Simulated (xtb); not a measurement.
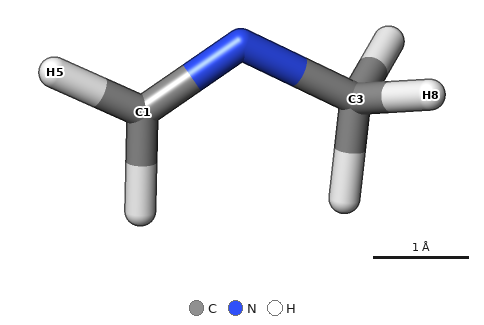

Figure 1. The structure (stick view, seen at a tilt; atoms are numbered from 1 in the order of the input).

**C2H5N (charge +1): property calculation**

C2H5N, charge +1, multiplicity 2, computed with GFN1-xTB (xtb 6.7.1 later snapshot).

The geometry is that of the parent species in another charge or spin state. The geometry comes from this level: PBE0-D4/def2-TZVP.

Output
```
* xtb version 6.7.1
   ID    Z sym.   atoms
    1    6 C      1, 3
    2    7 N      2
    3    1 H      4-8

           -------------------------------------------------
          |                Calculation Setup                |
           -------------------------------------------------

          program call               : xtb --gfn1 -I xtb.inp -c 1 --uhf 1 -P 1 -- struc.xyz
          coordinate file            : struc.xyz
          omp threads                :                     1

########################################################################
[WARNING] Please study the warnings concerning your input carefully
-1- prog_main_parseArguments: The use of '--gfn1' is discouraged, please use '--gfn 1' next time
########################################################################

           -------------------------------------------------
          |                 G F N 1 - x T B                 |
           -------------------------------------------------

      * Hamiltonian:
        H0-scaling (s, p, d)           1.850000    2.250000    2.000000
        zeta-weighting                 0.000000
      * Dispersion:
        s8                             2.400000
        a1                             0.630000
        a2                             5.000000
        s9                             0.000000
      * Repulsion:
        kExp                           1.500000
        rExp                           1.000000
      * Coulomb:
        alpha                          2.000000
        third order                    atomic
        anisotropic                    false
      * Halogen bond correction:
        rad-scale                      1.300000
        damping                        0.440000

          ...................................................
          :                      SETUP                      :
          :.................................................:
          :  # basis functions                  22          :
          :  # atomic orbitals                  22          :
          :  # shells                           16          :
          :  # electrons                        17          :
          :  # halogen bonds                     0          :
          :  max. iterations                   250          :
          :  Hamiltonian                  GFN1-xTB          :
          :  restarted?                      false          :
          :  GBSA solvation                  false          :
          :  PC potential                    false          :
          :  electronic temp.          300.0000000     K    :
          :  accuracy                    1.0000000          :
          :  -> integral cutoff          0.2500000E+02      :
          :  -> integral neglect         0.1000000E-07      :
          :  -> SCF convergence          0.1000000E-05 Eh   :
          :  -> wf. convergence          0.2000000E-04 e    :
          :  Broyden damping             0.4000000          :
          :  net charge                          1          :
          :  unpaired electrons                  1          :
          ...................................................

 iter      E             dE          RMSdq      gap      omega  full diag
   1     -9.5982216 -0.959822E+01  0.704E+00    4.37       0.0  T
   2     -9.6314030 -0.331814E-01  0.400E+00    4.40       1.0  T
   3     -9.6229670  0.843601E-02  0.207E+00    3.95       1.0  T
   4     -9.6366144 -0.136474E-01  0.286E-01    4.25       1.0  T
   5     -9.6369580 -0.343678E-03  0.462E-02    4.22       1.0  T
   6     -9.6369648 -0.678759E-05  0.675E-03    4.22       5.2  T
   7     -9.6369650 -0.149682E-06  0.120E-03    4.22      29.4  T
   8     -9.6369650 -0.103383E-07  0.453E-04    4.22      78.1  T
   9     -9.6369650 -0.452649E-09  0.858E-05    4.22     411.9  T
  10     -9.6369650 -0.165752E-10  0.141E-05    4.22    2510.7  T

   *** convergence criteria satisfied after 10 iterations ***

         #    Occupation            Energy/Eh            Energy/eV
      -------------------------------------------------------------
         1        2.0000           -1.0558252             -28.7305
       ...           ...                  ...                  ...
         3        2.0000           -0.8756582             -23.8279
         4        2.0000           -0.8322324             -22.6462
         5        2.0000           -0.8170394             -22.2328
         6        2.0000           -0.8110680             -22.0703
         7        2.0000           -0.7554593             -20.5571
         8        2.0000           -0.7357167             -20.0199
         9        1.0000           -0.7132379             -19.4082 (HOMO)
        10                         -0.5580479             -15.1853 (LUMO)
        11                         -0.3721013             -10.1254
        12                         -0.3666025              -9.9758
        13                         -0.3251264              -8.8471
        14                         -0.2928903              -7.9700
       ...                                ...                  ...
        22                          0.3089814               8.4078
      -------------------------------------------------------------
                  HL-Gap            0.1551900 Eh            4.2229 eV
             Fermi-level           -0.6800601 Eh          -18.5054 eV

 SCC (total)                   0 d,  0 h,  0 min,  0.003 sec
 SCC setup                      ...        0 min,  0.000 sec (  3.487%)
 Dispersion                     ...        0 min,  0.000 sec (  0.864%)
 classical contributions        ...        0 min,  0.000 sec (  0.166%)
 integral evaluation            ...        0 min,  0.001 sec ( 20.066%)
 iterations                     ...        0 min,  0.001 sec ( 36.716%)
 molecular gradient             ...        0 min,  0.001 sec ( 35.848%)
 printout                       ...        0 min,  0.000 sec (  2.532%)

         :::::::::::::::::::::::::::::::::::::::::::::::::::::
         ::                     SUMMARY                     ::
         :::::::::::::::::::::::::::::::::::::::::::::::::::::
         :: total energy              -9.503498215536 Eh    ::
         :: gradient norm              0.101035165857 Eh/a0 ::
         :: HOMO-LUMO gap              4.222934002810 eV    ::
         ::.................................................::
         :: SCC energy                -9.636964982905 Eh    ::
         :: -> electrostatic           0.134587816350 Eh    ::
         :: repulsion energy           0.135113331167 Eh    ::
         :: dispersion energy         -0.001646563798 Eh    ::
         :: halogen bond corr.         0.000000000000 Eh    ::
         :: add. restraining           0.000000000000 Eh    ::
         :: total charge               1.000000000000 e     ::
         :::::::::::::::::::::::::::::::::::::::::::::::::::::

           -------------------------------------------------
          |                Property Printout                |
           -------------------------------------------------

    * Orbital Energies and Occupations

         #    Occupation            Energy/Eh            Energy/eV
      -------------------------------------------------------------
         1        2.0000           -1.0558252             -28.7305
         2        2.0000           -0.9148361             -24.8940
         3        2.0000           -0.8756582             -23.8279
         4        2.0000           -0.8322324             -22.6462
         5        2.0000           -0.8170394             -22.2328
         6        2.0000           -0.8110680             -22.0703
         7        2.0000           -0.7554593             -20.5571
         8        2.0000           -0.7357167             -20.0199
         9        1.0000           -0.7132379             -19.4082 (HOMO)
        10                         -0.5580479             -15.1853 (LUMO)
        11                         -0.3721013             -10.1254
        12                         -0.3666025              -9.9758
        13                         -0.3251264              -8.8471
        14                         -0.2928903              -7.9700
        15                         -0.2913449              -7.9279
        16                         -0.1717281              -4.6730
        17                         -0.0062399              -0.1698
        18                          0.0106902               0.2909
        19                          0.0139852               0.3806
        20                          0.0977018               2.6586
       ...                                ...                  ...
        22                          0.3089814               8.4078
      -------------------------------------------------------------
                  HL-Gap            0.1551900 Eh            4.2229 eV
             Fermi-level           -0.6800601 Eh          -18.5054 eV

  Mulliken/CM5 charges         n(s)   n(p)   n(d)
     1      0.19490  0.19003   1.061  2.745  0.000
     2      0.00221 -0.21415   1.550  3.448  0.000
     3      0.06574 -0.01852   1.016  2.918  0.000
     4      0.17351  0.23455   0.826  0.000  0.000
     5      0.16672  0.22953   0.833  0.000  0.000
     6      0.13955  0.19910   0.860  0.000  0.000
     7      0.12855  0.18961   0.871  0.000  0.000
     8      0.12882  0.18986   0.871  0.000  0.000

Wiberg/Mayer (AO) data.
largest (>0.10) Wiberg bond orders for each atom

 ---------------------------------------------------------------------------
     #   Z sym  total        # sym  WBO       # sym  WBO       # sym  WBO
 ---------------------------------------------------------------------------
     1   6      3.900 --     2      2.027     5      0.900     4      0.857
     2   7      3.217 --     1      2.027     3      1.013
     3   6      3.875 --     2      1.013     7      0.946     8      0.946
                             6      0.885
     4   1      0.964 --     1      0.857
     5   1      0.974 --     1      0.900
     6   1      0.975 --     3      0.885
     7   1      0.986 --     3      0.946
     8   1      0.986 --     3      0.946
 ---------------------------------------------------------------------------

Topologies differ in total number of bonds
Writing topology from bond orders to xtbtopo.mol

 dipole moment from electron density (au)
     X       Y       Z
  -0.5903   0.2587  -0.1659  total (Debye):    1.692

 cube_pthr     :   0.050
 cube_step     :   0.400
 cube_boundoffset     :   3.000
 non-zero P (%):  15.810   nmat:      40
 Grid Boundaries (x y z) :
   5.5796651327193629        5.6716947949883787        5.3521421073150623
  -5.9955938527483221       -5.8612343252878087       -6.0932926933911986
 Total # of points       24389
 writing spindensity.cub
 N    (numint) :  0.824
cpu  time for cube

 cube_pthr     :   0.050
 cube_step     :   0.400
 cube_boundoffset     :   3.000
 non-zero P (%):  38.735   nmat:      98
 Grid Boundaries (x y z) :
   5.5796651327193629        5.6716947949883787        5.3521421073150623
  -5.9955938527483221       -5.8612343252878087       -6.0932926933911986
 Total # of points       24389
 writing density.cub
 N    (numint) : 11.013
cpu  time for cube

           -------------------------------------------------
          | TOTAL ENERGY               -9.503498215536 Eh   |
          | GRADIENT NORM               0.101035165857 Eh/α |
          | HOMO-LUMO GAP               4.222934002810 eV   |
           -------------------------------------------------

------------------------------------------------------------------------
------------------------------------------------------------------------
 total:
 *  cpu-time:     0 d,  0 h,  0 min,  0.337 sec
 * ratio c/w:     1.000 speedup
 SCF:
 *  cpu-time:     0 d,  0 h,  0 min,  0.003 sec
 * ratio c/w:     1.000 speedup
```

Standard error
```
normal termination of xtb
```

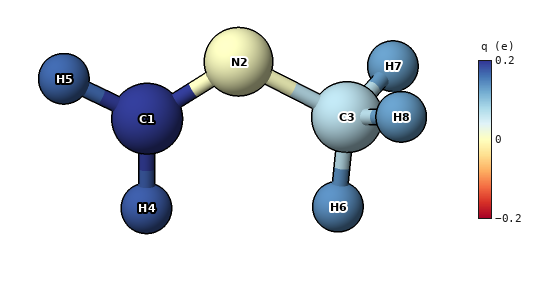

Figure 2. Mulliken charges, as the colour of each atom (ball-and-stick view, seen at a tilt; atoms are numbered from 1 in the order of the input). By element: C +0.07 to +0.19, N 0.00 and H +0.13 to +0.17 e.

This output came from the following input.

The input (struc.xyz)
```
8

C     -0.710300     0.748600    -0.789300
N      0.446000     0.313400    -0.558400
C      0.623700    -0.564000     0.568100
H     -1.585200     0.492200    -0.173900
H     -0.872600     1.413800    -1.636900
H     -0.302900    -0.759200     1.127700
H      1.036200    -1.514100     0.218000
H      1.365100    -0.130600     1.244700
```

File xtb.inp
```
$cube
   step=0.4
$write
   density=true
   spin density=true
$end
```

Command:
```bash
xtb --gfn1 -I xtb.inp -c 1 --uhf 1 -P 1 -- struc.xyz | tee run.log
```

Summary

```json
{"quantity": "outcome", "value": "converged"}
{"quantity": "electrons treated", "value": "17"}
{"quantity": "total energy", "value": "−9.503498 hartree"}
{"quantity": "dispersion energy", "value": "−0.001647 hartree"}
{"quantity": "basis functions", "value": "22"}
{"quantity": "hardware", "value": "1 thread of Arm Neoverse V2, 128 GiB of memory available, shared host"}
{"quantity": "peak memory", "value": "0.077 GiB"}
```
